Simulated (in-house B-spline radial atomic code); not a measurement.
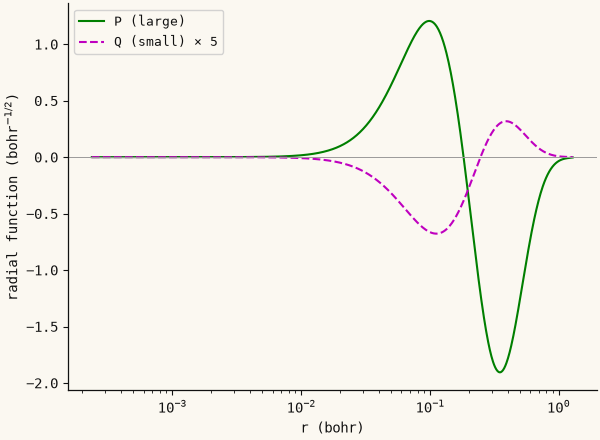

The Po⁴¹⁺ ion; electrons: [Kr] 4d7 (open shells shared over both j by 2j + 1). Theory: Dirac-Coulomb AM05, spherical fractional occupations, Fermi nucleus, basis-set limit (computed with an in-house B-spline radial code).

The plot shows the large and small radial components of one occupied spinor.

Question: Which spinor (n, l, j) is it?

Answer: It is 4d5/2. The spinor has κ = −3: the large component has l = 2 and 1 radial node (r = 0.182 bohr), the small one has l = 3. The small component carries 0.28 % of the norm; ⟨r⟩ = 0.361 bohr and the eigenvalue is −2022 eV. The nodes of P give n − l − 1 and its extent picks the shell; Q has as many nodes as P for κ < 0 and one more for κ > 0.

Time and hardware: the run behind this needed 0.84 s on one thread (processor not recorded).
